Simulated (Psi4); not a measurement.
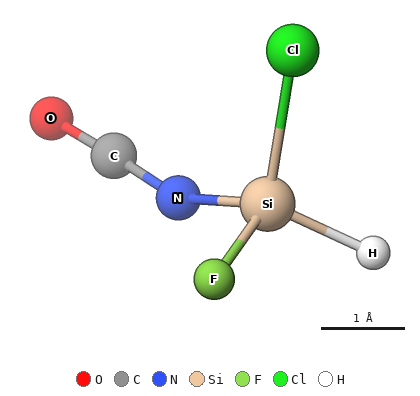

The input geometry (ball-and-stick view, seen at a tilt). Bond lengths as drawn: Cl–Si 2.03 Å, C–N 1.20 Å, C–O 1.16 Å, F–Si 1.58 Å, H–Si 1.47 Å and N–Si 1.69 Å.

# Single-point calculation of CHClFNOSi

CHClFNOSi, SMILES O=C=N[SiH](F)Cl, computed with r2SCAN/def2-SVP, RKS, dispersion D4 (Psi4 1.11).

The geometry comes from this level: PBE0-D4/def2-TZVP.

Input (chclfnosi.py):
```python
import psi4

psi4.set_memory(1600000000)
psi4.set_num_threads(1)
psi4.set_output_file('output.dat', False)

with open('chclfnosi.xyz') as f:
    atoms = ''.join(f.readlines()[2:])
m = psi4.geometry('0 1\n' + atoms + 'symmetry c1')

psi4.set_options(dict(basis='def2-SVP'))

E = psi4.energy('R2SCAN-D4', molecule=m)
print(f'total energy {E:.8f} hartree = {E * 27.211386:.5f} eV')
```

File chclfnosi.xyz:
```
7
CHClFNOSi
O      0.815200    -2.357500     1.658700
C      0.512200    -1.559700     0.874600
N      0.199300    -0.771000     0.028300
Si    -0.274200     0.722000    -0.596700
F      0.917700     1.292700    -1.464400
Cl    -0.652900     2.033600     0.904000
H     -1.456100     0.571700    -1.450200
```

Machine: 1 thread of AMD EPYC (Zen 3), 176 GiB of memory available, shared host.

Launch command:
```bash
python chclfnosi.py
```

What the program printed:
```
Psi4 1.11 release

   => Loading Basis Set <=

    Name: DEF2-SVP
    Role: ORBITAL
    Keyword: BASIS

   => R2SCAN-D4(BJ,EEQ)ATM: Empirical Dispersion <=

        a1 =       0.515592
        a2 =       5.773429
       alp =      16.000000
        s6 =       1.000000
        s8 =       0.601875
        s9 =       1.000000
        ga =       3.000000
        gc =       2.000000
        wf =       6.000000

         ---------------------------------------------------------
                                   SCF
                              RKS Reference
                        1 Threads,   1525 MiB Core
         ---------------------------------------------------------

  ==> Geometry <==

    Molecular point group: c1
    Full point group: C1

    Geometry (in Angstrom), charge = 0, multiplicity = 1:

       Center              X                  Y                   Z               Mass
    ------------   -----------------  -----------------  -----------------  -----------------
         O            0.755646813412    -2.751470623452     1.474166555315    15.994914619570
         C            0.452646813412    -1.953670623452     0.690066555315    12.000000000000
         N            0.139746813412    -1.164970623452    -0.156233444685    14.003074004430
         SI          -0.333753186588     0.328029376548    -0.781233444685    27.976926534650
         F            0.858146813412     0.898729376548    -1.648933444685    18.998403162730
         CL          -0.712453186588     1.639629376548     0.719466555315    34.968852682000
         H           -1.515653186588     0.177729376548    -1.634733444685     1.007825032230

  Running in c1 symmetry.

  Rotational constants: A =      0.12318  B =      0.04712  C =      0.03659 [cm^-1]
  Rotational constants: A =   3692.70271  B =   1412.73611  C =   1096.84508 [MHz]
  Nuclear repulsion =  337.961761525461839

  Charge       = 0
  Multiplicity = 1
  Electrons    = 62
  Nalpha       = 31
  Nbeta        = 31

  ==> Algorithm <==

  SCF Algorithm Type is DF.
  DIIS enabled.
  MOM disabled.
  Fractional occupation disabled.
  Guess Type is SAD.
  Energy threshold   = 1.00e-06
  Density threshold  = 1.00e-06
  Integral threshold = 1.00e-12

  ==> Primary Basis <==

  Basis Set: DEF2-SVP
    Blend: DEF2-SVP
    Number of shells: 43
    Number of basis functions: 97
    Number of Cartesian functions: 103
    Spherical Harmonics?: true
    Max angular momentum: 2

  ==> DFT Potential <==

   => LibXC <=

    Version 7.1.2

   => Composite Functional: R2SCAN-D4BJEEQATM <=

    r2SCAN Meta-GGA XC Functional  (0.1021/acs.jpclett.0c02405)

    Deriv               =              1
    GGA                 =           TRUE
    Meta                =           TRUE

    Exchange Hybrid     =          FALSE
    MP2 Hybrid          =          FALSE

   => Exchange Functionals <=

    1.0000   XC_MGGA_X_R2SCAN

   => Correlation Functionals <=

    1.0000   XC_MGGA_C_R2SCAN

   => LibXC Density Thresholds  <==

    XC_MGGA_C_R2SCAN:  1.00E-15
    XC_MGGA_X_R2SCAN:  1.00E-11

   => Molecular Quadrature <=

    Radial Scheme          =       TREUTLER
    Pruning Scheme         =           NONE
    Nuclear Scheme         =       TREUTLER

    Blocking Scheme        =         OCTREE
    BS radius alpha        =              1
    Pruning alpha          =              1
    Radial Points          =             75
    Spherical Points       =            302
    Total Points           =         150172
    Total Blocks           =           1195
    Max Points             =            256
    Max Functions          =             94
    Weights Tolerance      =       1.00E-15

   => Loading Basis Set <=

    Name: (DEF2-SVP AUX)
    Role: JKFIT
    Keyword: DF_BASIS_SCF

  ==> Integral Setup <==

  DFHelper Memory: AOs need 0.042 GiB; user supplied 0.380 GiB.
  SCF_SUBTYPE=INCORE selected. In-core MEM_DF algorithm will be used.
  Using in-core AOs.

  ==> MemDFJK: Density-Fitted J/K Matrices <==

    J tasked:                   Yes
    K tasked:                    No
    wK tasked:                   No
    Memory [MiB]:               388
    Algorithm:                 Core
    Schwarz Cutoff:           1E-12
    Mask sparsity (%):       7.7160
    Fitting Condition:        1E-10

   => Auxiliary Basis Set <=

  Basis Set: (DEF2-SVP AUX)
    Blend: DEF2-UNIVERSAL-JKFIT
    Number of shells: 182
    Number of basis functions: 580
    Number of Cartesian functions: 698
    Spherical Harmonics?: true
    Max angular momentum: 4

  Cached 100.0% of DFT collocation blocks in 0.738 [GiB].

  Minimum eigenvalue in the overlap matrix is 3.0708350277E-03.
  Reciprocal condition number of the overlap matrix is 7.2979147042E-04.
    Using symmetric orthogonalization.

  ==> Pre-Iterations <==

  SCF Guess: Superposition of Atomic Densities via on-the-fly atomic UHF (no occupation information).

   -------------------------
    Irrep   Nso     Nmo
   -------------------------
     A         97      97
   -------------------------
    Total      97      97
   -------------------------

  ==> Iterations <==

                           Total Energy        Delta E     RMS |[F,P]|

   @DF-RKS iter SAD: -1017.46698107349641   -1.01747e+03   0.00000e+00
   @DF-RKS iter   1: -1017.52214119139649   -5.51601e-02   7.97650e-03 DIIS/ADIIS
   @DF-RKS iter   2: -1017.21477569517083    3.07365e-01   1.16255e-02 DIIS/ADIIS
   @DF-RKS iter   3: -1017.72559146300648   -5.10816e-01   2.69325e-03 DIIS/ADIIS
   @DF-RKS iter   4: -1017.74956492876197   -2.39735e-02   1.52409e-03 DIIS/ADIIS
   @DF-RKS iter   5: -1017.75821230508689   -8.64738e-03   3.32596e-04 DIIS/ADIIS
   @DF-RKS iter   6: -1017.75865407186359   -4.41767e-04   6.65722e-05 DIIS
   @DF-RKS iter   7: -1017.75867490336748   -2.08315e-05   2.25440e-05 DIIS
   @DF-RKS iter   8: -1017.75867687383675   -1.97047e-06   7.07179e-06 DIIS
   @DF-RKS iter   9: -1017.75867704692985   -1.73093e-07   1.50027e-06 DIIS
   @DF-RKS iter  10: -1017.75867705594555   -9.01571e-09   4.16281e-07 DIIS
  Energy and wave function converged.

  ==> Post-Iterations <==

   Electrons on quadrature grid:
      Ntotal   =   62.0000291957 ; deviation = 2.920e-05

    Orbital Energies [Eh]
    ---------------------

    Doubly Occupied:

       1A   -101.184982     2A    -65.933221     3A    -24.507586
       4A    -19.033204     5A    -14.209693     6A    -10.210454
       7A     -9.386672     8A     -7.134646     9A     -7.128364
      10A     -7.128228    11A     -5.313417    12A     -3.660128
      13A     -3.659352    14A     -3.655796    15A     -1.152161
      16A     -1.086271    17A     -0.919318    18A     -0.811894
      19A     -0.610685    20A     -0.496756    21A     -0.480107
      22A     -0.462474    23A     -0.460028    24A     -0.437566
      25A     -0.432910    26A     -0.399485    27A     -0.366330
      28A     -0.333704    29A     -0.320077    30A     -0.306196
      31A     -0.302772

    Virtual:

      32A     -0.027095    33A     -0.016371    34A      0.044031
      35A      0.045277    36A      0.067887    37A      0.100652
      38A      0.131028    39A      0.176463    40A      0.288535
      41A      0.316849    42A      0.376477    43A      0.391086
      44A      0.422493    45A      0.431882    46A      0.448706
      47A      0.493557    48A      0.529411    49A      0.548285
      50A      0.568553    51A      0.646511    52A      0.707342
      53A      0.716333    54A      0.750733    55A      0.766619
      56A      0.769361    57A      0.837476    58A      0.863362
      59A      0.875561    60A      0.922372    61A      0.940969
      62A      0.954466    63A      0.974547    64A      1.005027
      65A      1.086724    66A      1.094158    67A      1.109154
      68A      1.212080    69A      1.253158    70A      1.260999
      71A      1.294414    72A      1.334961    73A      1.521470
      74A      1.527127    75A      1.537182    76A      1.558031
      77A      1.607125    78A      1.651987    79A      1.686965
      80A      1.742527    81A      2.104655    82A      2.203576
      83A      2.220483    84A      2.525530    85A      2.592967
      86A      2.626530    87A      2.629878    88A      2.764428
      89A      3.040524    90A      3.044194    91A      3.136563
      92A      3.148928    93A      3.359412    94A      3.445587
      95A      3.483842    96A      3.565380    97A      3.834094

    Final Occupation by Irrep:
              A
    DOCC [    31 ]
    NA   [    31 ]
    NB   [    31 ]

  @DF-RKS Final Energy: -1017.75867705594555

   => Energetics <=

    Nuclear Repulsion Energy =            337.9617615254618386
    One-Electron Energy =               -2076.6771696918845009
    Two-Electron Energy =                 801.8121244779432573
    DFT Exchange-Correlation Energy =     -80.8536930289972418
    Empirical Dispersion Energy =          -0.0017003384690820
    VV10 Nonlocal Energy =                  0.0000000000000000
    Total Energy =                      -1017.7586770559455545

Computation Completed

Properties will be evaluated at   0.000000,   0.000000,   0.000000 [a0]

Properties computed using the SCF density matrix

 Multipole Moments:

 ------------------------------------------------------------------------------------
     Multipole            Electronic (a.u.)      Nuclear  (a.u.)        Total (a.u.)
 ------------------------------------------------------------------------------------

 L = 1.  Multiply by 2.5417464519 to convert [e a0] to [Debye]
 Dipole X            :          1.1942417           -1.5822631           -0.3880214
 Dipole Y            :          2.1646556           -2.1848610           -0.0202054
 Dipole Z            :          0.4207709           -0.6451026           -0.2243317
 Magnitude           :                                                    0.4486575

 ------------------------------------------------------------------------------------

	total time  =         20 seconds =       0.33 minutes
```

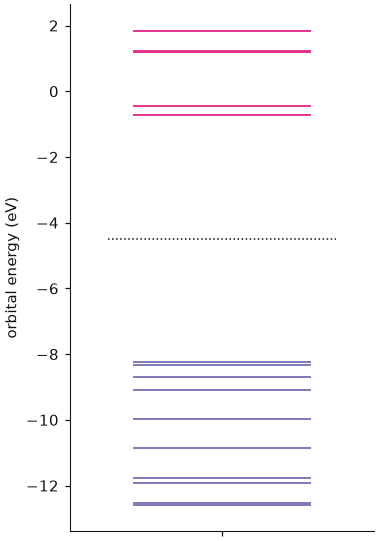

Orbital energies near the frontier; the dotted line parts filled from empty levels, and levels within 0.02 eV of each other stand side by side. Highest filled −8.24 eV, lowest empty −0.74 eV, 7.50 eV apart.

Summary:

```tsv
quantity	value
outcome	converged
total energy	−1017.758677 hartree
dispersion energy	−0.001700 hartree
basis functions	97
HOMO	−8.24 eV
LUMO	−0.74 eV
dipole moment	1.14 D
wall time	24 s
peak memory	1 GiB
```
